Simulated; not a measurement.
**Molecular dynamics of CH5BClFOSi (part 1 of 4)**

- system: CH5BClFOSi, SMILES OB([SiH3])C(F)Cl
- method: RKS PBE/STO-3G

It belongs to a series of runs on one base structure; here: dynamics from the start. Figures and captions count atoms from 1; the log counts them from 0 in places.

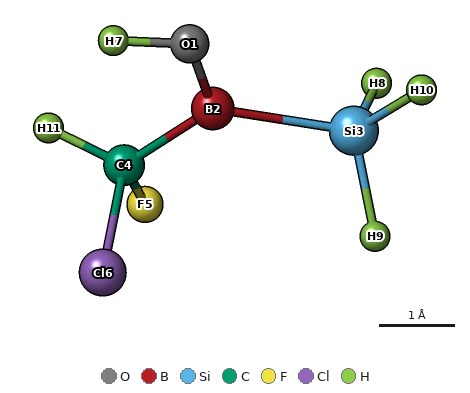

**Figure 1.** The input geometry (ball-and-stick view, seen at a tilt; atoms are numbered from 1 in the order of the input).

### Input
```yaml
crystal:
  periodic: [false, false, false]
  atoms:
    - { symbol: O, position_ang: [1.257595, 0.205586, -1.36275] }
    - { symbol: B, position_ang: [0.306332, -3.4e-05, -0.402528] }
    - { symbol: Si, position_ang: [0.821384, -0.876332, 1.289738] }
    - { symbol: C, position_ang: [-1.217924, 0.4754, -0.675664] }
    - { symbol: F, position_ang: [-2.220968, -0.091742, 0.084556] }
    - { symbol: Cl, position_ang: [-0.990888, 2.359639, -0.192933] }
    - { symbol: H, position_ang: [0.830824, 0.671539, -2.180872] }
    - { symbol: H, position_ang: [0.285804, -2.231848, 1.330739] }
    - { symbol: H, position_ang: [0.273786, -0.162794, 2.434801] }
    - { symbol: H, position_ang: [2.265017, -0.966176, 1.451796] }
    - { symbol: H, position_ang: [-1.545663, 0.559661, -1.756284] }
basis:
  gaussian: { orbitals: STO-3G }
hamiltonian:
  xc: pbe
md:
  timestep: 0.5
  n_steps: 198
  ensemble: nve
  temperature: 100.0
  initial_velocities: maxwell_boltzmann
  seed: 879968
scf:
  lower_state_search: "off"
```

Machine: 1 thread of an Arm (aarch64) CPU, shared host.

Run as:
```bash
dft run input.yaml --threads 1 --pin off --max-ram 2048MiB --backend cpu --events-out ev --progress --plain --runs-dir out
```

### What the program printed
```
Engine: dft, aarch64-unknown-linux-gnu
Functional definition: PBE
  parameter kappa = 0.804
  parameter beta = 0.06672455060314922
  exchange = pbe_x(kappa = kappa, mu = beta*pi^2/3)
  correlation = pbe_c(beta = beta)
these checks for a lower state are left out or cut short: stability, starts, cluster_reference, orbital_swaps, neighbouring_geometries, increment
604 factors; integrals over basis functions are off by at most 2.7e-5 eV
mean field evaluation 1: about -26624.2734 eV, gradient 2.3e1 eV
mean field evaluation 2: about -26620.2432 eV, gradient 4.2e1 eV
mean field evaluation 4: about -26626.2855 eV, gradient 2.9e0 eV
mean field evaluation 8: about -26626.2102 eV, gradient 5.3e-2 eV
mean field evaluation 16: about -26626.2102 eV, gradient 2.2e-6 eV
mean field -26626.21023321 eV, -978.4951781770 hartree, gradient 3.2e-6 eV, S^2 0.000000; 0 other end points of the search recorded, 0 dependent functions left out
the calculation of the forces begins
reference -26626.21025624 eV, -978.4951790233 hartree; 32, 32 occupied and 11, 11 virtual orbitals, 604 factors
md step     0: t =     0.00 fs  T =   100.0 K  F+E_penalty+E_count = -26626.21023321 eV  E_kin = 0.116334 eV  conserved = -26626.09389921 eV  (15 SCF iters)
these checks for a lower state are left out or cut short: stability, starts, cluster_reference, orbital_swaps, neighbouring_geometries, increment
604 factors; integrals over basis functions are off by at most 2.7e-5 eV
mean field -26626.20854767 eV, -978.4951162344 hartree, gradient 5.4e-6 eV, S^2 0.000000; 0 other end points of the search recorded, 0 dependent functions left out
the calculation of the forces begins
reference -26626.20857070 eV, -978.4951170807 hartree; 32, 32 occupied and 11, 11 virtual orbitals, 604 factors
md step     1: t =     0.50 fs  T =    98.6 K  F+E_penalty+E_count = -26626.20854767 eV  E_kin = 0.114673 eV  conserved = -26626.09387442 eV  (14 SCF iters)
[... from here on the SCF iterations and repeated set-up lines of each step are left out, up to the last step ...]
md step     2: t =     1.00 fs  T =    94.6 K  F+E_penalty+E_count = -26626.20387251 eV  E_kin = 0.110062 eV  conserved = -26626.09381012 eV  (14 SCF iters)
md step     3: t =     1.50 fs  T =    89.0 K  F+E_penalty+E_count = -26626.19721271 eV  E_kin = 0.103489 eV  conserved = -26626.09372388 eV  (14 SCF iters)
md step     4: t =     2.00 fs  T =    82.8 K  F+E_penalty+E_count = -26626.18991932 eV  E_kin = 0.096280 eV  conserved = -26626.09363928 eV  (13 SCF iters)
md step     5: t =     2.50 fs  T =    77.1 K  F+E_penalty+E_count = -26626.18332005 eV  E_kin = 0.089741 eV  conserved = -26626.09357887 eV  (13 SCF iters)
md step     6: t =     3.00 fs  T =    72.9 K  F+E_penalty+E_count = -26626.17836761 eV  E_kin = 0.084811 eV  conserved = -26626.09355656 eV  (13 SCF iters)
md step     7: t =     3.50 fs  T =    70.4 K  F+E_penalty+E_count = -26626.17541859 eV  E_kin = 0.081845 eV  conserved = -26626.09357403 eV  (13 SCF iters)
md step     8: t =     4.00 fs  T =    69.3 K  F+E_penalty+E_count = -26626.17420548 eV  E_kin = 0.080584 eV  conserved = -26626.09362107 eV  (13 SCF iters)
md step     9: t =     4.50 fs  T =    69.0 K  F+E_penalty+E_count = -26626.17399314 eV  E_kin = 0.080313 eV  conserved = -26626.09368056 eV  (13 SCF iters)
md step    10: t =     5.00 fs  T =    68.9 K  F+E_penalty+E_count = -26626.17384623 eV  E_kin = 0.080112 eV  conserved = -26626.09373462 eV  (14 SCF iters)
md step    11: t =     5.50 fs  T =    68.0 K  F+E_penalty+E_count = -26626.17291184 eV  E_kin = 0.079142 eV  conserved = -26626.09376949 eV  (14 SCF iters)
md step    12: t =     6.00 fs  T =    66.1 K  F+E_penalty+E_count = -26626.17064033 eV  E_kin = 0.076863 eV  conserved = -26626.09377780 eV  (14 SCF iters)
md step    13: t =     6.50 fs  T =    62.9 K  F+E_penalty+E_count = -26626.16690674 eV  E_kin = 0.073147 eV  conserved = -26626.09375971 eV  (14 SCF iters)
md step    14: t =     7.00 fs  T =    58.7 K  F+E_penalty+E_count = -26626.16202102 eV  E_kin = 0.068303 eV  conserved = -26626.09371807 eV  (14 SCF iters)
md step    15: t =     7.50 fs  T =    54.1 K  F+E_penalty+E_count = -26626.15665384 eV  E_kin = 0.062990 eV  conserved = -26626.09366377 eV  (13 SCF iters)
md step    16: t =     8.00 fs  T =    49.9 K  F+E_penalty+E_count = -26626.15167361 eV  E_kin = 0.058064 eV  conserved = -26626.09360995 eV  (13 SCF iters)
md step    17: t =     8.50 fs  T =    46.7 K  F+E_penalty+E_count = -26626.14793606 eV  E_kin = 0.054365 eV  conserved = -26626.09357098 eV  (13 SCF iters)
md step    18: t =     9.00 fs  T =    45.1 K  F+E_penalty+E_count = -26626.14605813 eV  E_kin = 0.052500 eV  conserved = -26626.09355846 eV  (13 SCF iters)
md step    19: t =     9.50 fs  T =    45.3 K  F+E_penalty+E_count = -26626.14623661 eV  E_kin = 0.052659 eV  conserved = -26626.09357786 eV  (14 SCF iters)
md step    20: t =    10.00 fs  T =    46.9 K  F+E_penalty+E_count = -26626.14817053 eV  E_kin = 0.054546 eV  conserved = -26626.09362447 eV  (14 SCF iters)
md step    21: t =    10.50 fs  T =    49.4 K  F+E_penalty+E_count = -26626.15113282 eV  E_kin = 0.057448 eV  conserved = -26626.09368520 eV  (14 SCF iters)
md step    22: t =    11.00 fs  T =    51.9 K  F+E_penalty+E_count = -26626.15417714 eV  E_kin = 0.060435 eV  conserved = -26626.09374202 eV  (14 SCF iters)
md step    23: t =    11.50 fs  T =    53.8 K  F+E_penalty+E_count = -26626.15641590 eV  E_kin = 0.062637 eV  conserved = -26626.09377902 eV  (14 SCF iters)
md step    24: t =    12.00 fs  T =    54.6 K  F+E_penalty+E_count = -26626.15726458 eV  E_kin = 0.063476 eV  conserved = -26626.09378850 eV  (14 SCF iters)
md step    25: t =    12.50 fs  T =    54.0 K  F+E_penalty+E_count = -26626.15656045 eV  E_kin = 0.062787 eV  conserved = -26626.09377330 eV  (13 SCF iters)
md step    26: t =    13.00 fs  T =    52.2 K  F+E_penalty+E_count = -26626.15452139 eV  E_kin = 0.060777 eV  conserved = -26626.09374425 eV  (14 SCF iters)
md step    27: t =    13.50 fs  T =    49.7 K  F+E_penalty+E_count = -26626.15158497 eV  E_kin = 0.057871 eV  conserved = -26626.09371352 eV  (13 SCF iters)
md step    28: t =    14.00 fs  T =    46.9 K  F+E_penalty+E_count = -26626.14822113 eV  E_kin = 0.054532 eV  conserved = -26626.09368946 eV  (14 SCF iters)
md step    29: t =    14.50 fs  T =    44.0 K  F+E_penalty+E_count = -26626.14480379 eV  E_kin = 0.051130 eV  conserved = -26626.09367383 eV  (14 SCF iters)
md step    30: t =    15.00 fs  T =    41.2 K  F+E_penalty+E_count = -26626.14157977 eV  E_kin = 0.047916 eV  conserved = -26626.09366361 eV  (13 SCF iters)
md step    31: t =    15.50 fs  T =    38.7 K  F+E_penalty+E_count = -26626.13871033 eV  E_kin = 0.045055 eV  conserved = -26626.09365498 eV  (13 SCF iters)
md step    32: t =    16.00 fs  T =    36.7 K  F+E_penalty+E_count = -26626.13632754 eV  E_kin = 0.042681 eV  conserved = -26626.09364650 eV  (13 SCF iters)
md step    33: t =    16.50 fs  T =    35.2 K  F+E_penalty+E_count = -26626.13455659 eV  E_kin = 0.040917 eV  conserved = -26626.09364008 eV  (13 SCF iters)
md step    34: t =    17.00 fs  T =    34.3 K  F+E_penalty+E_count = -26626.13348855 eV  E_kin = 0.039849 eV  conserved = -26626.09363919 eV  (13 SCF iters)
md step    35: t =    17.50 fs  T =    33.9 K  F+E_penalty+E_count = -26626.13312559 eV  E_kin = 0.039478 eV  conserved = -26626.09364776 eV  (14 SCF iters)
md step    36: t =    18.00 fs  T =    34.1 K  F+E_penalty+E_count = -26626.13333041 eV  E_kin = 0.039664 eV  conserved = -26626.09366607 eV  (14 SCF iters)
md step    37: t =    18.50 fs  T =    34.5 K  F+E_penalty+E_count = -26626.13381946 eV  E_kin = 0.040128 eV  conserved = -26626.09369103 eV  (14 SCF iters)
md step    38: t =    19.00 fs  T =    34.8 K  F+E_penalty+E_count = -26626.13421060 eV  E_kin = 0.040494 eV  conserved = -26626.09371638 eV  (13 SCF iters)
md step    39: t =    19.50 fs  T =    34.7 K  F+E_penalty+E_count = -26626.13412029 eV  E_kin = 0.040386 eV  conserved = -26626.09373431 eV  (13 SCF iters)
md step    40: t =    20.00 fs  T =    34.0 K  F+E_penalty+E_count = -26626.13328424 eV  E_kin = 0.039546 eV  conserved = -26626.09373791 eV  (14 SCF iters)
md step    41: t =    20.50 fs  T =    32.6 K  F+E_penalty+E_count = -26626.13166399 eV  E_kin = 0.037940 eV  conserved = -26626.09372372 eV  (14 SCF iters)
md step    42: t =    21.00 fs  T =    30.8 K  F+E_penalty+E_count = -26626.12950088 eV  E_kin = 0.035808 eV  conserved = -26626.09369289 eV  (14 SCF iters)
md step    43: t =    21.50 fs  T =    28.9 K  F+E_penalty+E_count = -26626.12729339 eV  E_kin = 0.033641 eV  conserved = -26626.09365238 eV  (14 SCF iters)
md step    44: t =    22.00 fs  T =    27.6 K  F+E_penalty+E_count = -26626.12568944 eV  E_kin = 0.032077 eV  conserved = -26626.09361279 eV  (14 SCF iters)
md step    45: t =    22.50 fs  T =    27.3 K  F+E_penalty+E_count = -26626.12531698 eV  E_kin = 0.031731 eV  conserved = -26626.09358643 eV  (14 SCF iters)
md step    46: t =    23.00 fs  T =    28.4 K  F+E_penalty+E_count = -26626.12659178 eV  E_kin = 0.033008 eV  conserved = -26626.09358338 eV  (14 SCF iters)
md step    47: t =    23.50 fs  T =    30.9 K  F+E_penalty+E_count = -26626.12955958 eV  E_kin = 0.035952 eV  conserved = -26626.09360808 eV  (14 SCF iters)
md step    48: t =    24.00 fs  T =    34.5 K  F+E_penalty+E_count = -26626.13382744 eV  E_kin = 0.040171 eV  conserved = -26626.09365684 eV  (14 SCF iters)
md step    49: t =    24.50 fs  T =    38.6 K  F+E_penalty+E_count = -26626.13862264 eV  E_kin = 0.044905 eV  conserved = -26626.09371777 eV  (14 SCF iters)
md step    50: t =    25.00 fs  T =    42.3 K  F+E_penalty+E_count = -26626.14297946 eV  E_kin = 0.049206 eV  conserved = -26626.09377373 eV  (14 SCF iters)
md step    51: t =    25.50 fs  T =    44.9 K  F+E_penalty+E_count = -26626.14600700 eV  E_kin = 0.052199 eV  conserved = -26626.09380782 eV  (14 SCF iters)
md step    52: t =    26.00 fs  T =    45.9 K  F+E_penalty+E_count = -26626.14715328 eV  E_kin = 0.053344 eV  conserved = -26626.09380945 eV  (14 SCF iters)
md step    53: t =    26.50 fs  T =    45.2 K  F+E_penalty+E_count = -26626.14637576 eV  E_kin = 0.052598 eV  conserved = -26626.09377734 eV  (14 SCF iters)
md step    54: t =    27.00 fs  T =    43.4 K  F+E_penalty+E_count = -26626.14416322 eV  E_kin = 0.050443 eV  conserved = -26626.09372006 eV  (14 SCF iters)
md step    55: t =    27.50 fs  T =    41.0 K  F+E_penalty+E_count = -26626.14140486 eV  E_kin = 0.047752 eV  conserved = -26626.09365283 eV  (14 SCF iters)
md step    56: t =    28.00 fs  T =    39.2 K  F+E_penalty+E_count = -26626.13915205 eV  E_kin = 0.045559 eV  conserved = -26626.09359283 eV  (14 SCF iters)
md step    57: t =    28.50 fs  T =    38.5 K  F+E_penalty+E_count = -26626.13834452 eV  E_kin = 0.044789 eV  conserved = -26626.09355559 eV  (14 SCF iters)
md step    58: t =    29.00 fs  T =    39.6 K  F+E_penalty+E_count = -26626.13956877 eV  E_kin = 0.046018 eV  conserved = -26626.09355039 eV  (14 SCF iters)
md step    59: t =    29.50 fs  T =    42.4 K  F+E_penalty+E_count = -26626.14290673 eV  E_kin = 0.049327 eV  conserved = -26626.09357928 eV  (14 SCF iters)
md step    60: t =    30.00 fs  T =    46.6 K  F+E_penalty+E_count = -26626.14790203 eV  E_kin = 0.054266 eV  conserved = -26626.09363649 eV  (14 SCF iters)
md step    61: t =    30.50 fs  T =    51.5 K  F+E_penalty+E_count = -26626.15365120 eV  E_kin = 0.059943 eV  conserved = -26626.09370791 eV  (14 SCF iters)
md step    62: t =    31.00 fs  T =    56.1 K  F+E_penalty+E_count = -26626.15901381 eV  E_kin = 0.065235 eV  conserved = -26626.09377894 eV  (14 SCF iters)
md step    63: t =    31.50 fs  T =    59.4 K  F+E_penalty+E_count = -26626.16288364 eV  E_kin = 0.069055 eV  conserved = -26626.09382886 eV  (14 SCF iters)
md step    64: t =    32.00 fs  T =    60.7 K  F+E_penalty+E_count = -26626.16449373 eV  E_kin = 0.070652 eV  conserved = -26626.09384222 eV  (13 SCF iters)
md step    65: t =    32.50 fs  T =    60.0 K  F+E_penalty+E_count = -26626.16365502 eV  E_kin = 0.069843 eV  conserved = -26626.09381226 eV  (13 SCF iters)
md step    66: t =    33.00 fs  T =    57.7 K  F+E_penalty+E_count = -26626.16085793 eV  E_kin = 0.067113 eV  conserved = -26626.09374460 eV  (13 SCF iters)
md step    67: t =    33.50 fs  T =    54.6 K  F+E_penalty+E_count = -26626.15717776 eV  E_kin = 0.063520 eV  conserved = -26626.09365773 eV  (13 SCF iters)
md step    68: t =    34.00 fs  T =    51.9 K  F+E_penalty+E_count = -26626.15398196 eV  E_kin = 0.060404 eV  conserved = -26626.09357827 eV  (13 SCF iters)
md step    69: t =    34.50 fs  T =    50.7 K  F+E_penalty+E_count = -26626.15251500 eV  E_kin = 0.058983 eV  conserved = -26626.09353199 eV  (13 SCF iters)
md step    70: t =    35.00 fs  T =    51.5 K  F+E_penalty+E_count = -26626.15349997 eV  E_kin = 0.059966 eV  conserved = -26626.09353393 eV  (13 SCF iters)
md step    71: t =    35.50 fs  T =    54.4 K  F+E_penalty+E_count = -26626.15690690 eV  E_kin = 0.063324 eV  conserved = -26626.09358247 eV  (13 SCF iters)
md step    72: t =    36.00 fs  T =    58.7 K  F+E_penalty+E_count = -26626.16197759 eV  E_kin = 0.068317 eV  conserved = -26626.09366030 eV  (13 SCF iters)
md step    73: t =    36.50 fs  T =    63.4 K  F+E_penalty+E_count = -26626.16749260 eV  E_kin = 0.073751 eV  conserved = -26626.09374152 eV  (13 SCF iters)
md step    74: t =    37.00 fs  T =    67.4 K  F+E_penalty+E_count = -26626.17217132 eV  E_kin = 0.078370 eV  conserved = -26626.09380165 eV  (13 SCF iters)
md step    75: t =    37.50 fs  T =    69.8 K  F+E_penalty+E_count = -26626.17505539 eV  E_kin = 0.081230 eV  conserved = -26626.09382518 eV  (13 SCF iters)
md step    76: t =    38.00 fs  T =    70.4 K  F+E_penalty+E_count = -26626.17575497 eV  E_kin = 0.081946 eV  conserved = -26626.09380903 eV  (14 SCF iters)
md step    77: t =    38.50 fs  T =    69.4 K  F+E_penalty+E_count = -26626.17450235 eV  E_kin = 0.080741 eV  conserved = -26626.09376138 eV  (14 SCF iters)
md step    78: t =    39.00 fs  T =    67.3 K  F+E_penalty+E_count = -26626.17202849 eV  E_kin = 0.078331 eV  conserved = -26626.09369780 eV  (14 SCF iters)
md step    79: t =    39.50 fs  T =    65.1 K  F+E_penalty+E_count = -26626.16932270 eV  E_kin = 0.075687 eV  conserved = -26626.09363562 eV  (14 SCF iters)
md step    80: t =    40.00 fs  T =    63.4 K  F+E_penalty+E_count = -26626.16735609 eV  E_kin = 0.073766 eV  conserved = -26626.09359051 eV  (14 SCF iters)
md step    81: t =    40.50 fs  T =    63.0 K  F+E_penalty+E_count = -26626.16683630 eV  E_kin = 0.073264 eV  conserved = -26626.09357238 eV  (14 SCF iters)
md step    82: t =    41.00 fs  T =    64.0 K  F+E_penalty+E_count = -26626.16804916 eV  E_kin = 0.074465 eV  conserved = -26626.09358417 eV  (14 SCF iters)
md step    83: t =    41.50 fs  T =    66.4 K  F+E_penalty+E_count = -26626.17081287 eV  E_kin = 0.077192 eV  conserved = -26626.09362086 eV  (14 SCF iters)
md step    84: t =    42.00 fs  T =    69.5 K  F+E_penalty+E_count = -26626.17455116 eV  E_kin = 0.080879 eV  conserved = -26626.09367245 eV  (14 SCF iters)
md step    85: t =    42.50 fs  T =    72.8 K  F+E_penalty+E_count = -26626.17845823 eV  E_kin = 0.084733 eV  conserved = -26626.09372491 eV  (14 SCF iters)
md step    86: t =    43.00 fs  T =    75.6 K  F+E_penalty+E_count = -26626.18171709 eV  E_kin = 0.087952 eV  conserved = -26626.09376496 eV  (14 SCF iters)
md step    87: t =    43.50 fs  T =    77.3 K  F+E_penalty+E_count = -26626.18370771 eV  E_kin = 0.089924 eV  conserved = -26626.09378365 eV  (14 SCF iters)
md step    88: t =    44.00 fs  T =    77.7 K  F+E_penalty+E_count = -26626.18414705 eV  E_kin = 0.090368 eV  conserved = -26626.09377884 eV  (13 SCF iters)
md step    89: t =    44.50 fs  T =    76.8 K  F+E_penalty+E_count = -26626.18312217 eV  E_kin = 0.089367 eV  conserved = -26626.09375525 eV  (13 SCF iters)
md step    90: t =    45.00 fs  T =    75.0 K  F+E_penalty+E_count = -26626.18101648 eV  E_kin = 0.087295 eV  conserved = -26626.09372188 eV  (13 SCF iters)
md step    91: t =    45.50 fs  T =    72.8 K  F+E_penalty+E_count = -26626.17836904 eV  E_kin = 0.084681 eV  conserved = -26626.09368808 eV  (13 SCF iters)
md step    92: t =    46.00 fs  T =    70.5 K  F+E_penalty+E_count = -26626.17572656 eV  E_kin = 0.082066 eV  conserved = -26626.09366085 eV  (13 SCF iters)
md step    93: t =    46.50 fs  T =    68.7 K  F+E_penalty+E_count = -26626.17353303 eV  E_kin = 0.079890 eV  conserved = -26626.09364308 eV  (13 SCF iters)
md step    94: t =    47.00 fs  T =    67.4 K  F+E_penalty+E_count = -26626.17207429 eV  E_kin = 0.078438 eV  conserved = -26626.09363606 eV  (12 SCF iters)
md step    95: t =    47.50 fs  T =    66.9 K  F+E_penalty+E_count = -26626.17145886 eV  E_kin = 0.077819 eV  conserved = -26626.09363975 eV  (13 SCF iters)
md step    96: t =    48.00 fs  T =    67.0 K  F+E_penalty+E_count = -26626.17162095 eV  E_kin = 0.077968 eV  conserved = -26626.09365312 eV  (13 SCF iters)
md step    97: t =    48.50 fs  T =    67.6 K  F+E_penalty+E_count = -26626.17234024 eV  E_kin = 0.078667 eV  conserved = -26626.09367356 eV  (14 SCF iters)
md step    98: t =    49.00 fs  T =    68.4 K  F+E_penalty+E_count = -26626.17328526 eV  E_kin = 0.079589 eV  conserved = -26626.09369667 eV  (14 SCF iters)
md step    99: t =    49.50 fs  T =    69.1 K  F+E_penalty+E_count = -26626.17408239 eV  E_kin = 0.080365 eV  conserved = -26626.09371741 eV  (14 SCF iters)
md step   100: t =    50.00 fs  T =    69.3 K  F+E_penalty+E_count = -26626.17439546 eV  E_kin = 0.080664 eV  conserved = -26626.09373136 eV  (14 SCF iters)
md step   101: t =    50.50 fs  T =    69.0 K  F+E_penalty+E_count = -26626.17399281 eV  E_kin = 0.080256 eV  conserved = -26626.09373672 eV  (13 SCF iters)
md step   102: t =    51.00 fs  T =    67.9 K  F+E_penalty+E_count = -26626.17277802 eV  E_kin = 0.079044 eV  conserved = -26626.09373371 eV  (14 SCF iters)
md step   103: t =    51.50 fs  T =    66.2 K  F+E_penalty+E_count = -26626.17078379 eV  E_kin = 0.077059 eV  conserved = -26626.09372492 eV  (14 SCF iters)
md step   104: t =    52.00 fs  T =    64.0 K  F+E_penalty+E_count = -26626.16813787 eV  E_kin = 0.074425 eV  conserved = -26626.09371276 eV  (14 SCF iters)
```

Timing: the PBE/STO-3G dynamics run behind this (11 atoms in its input) took 5.7 min of wall time on one thread (processor not recorded). The program was a development build.
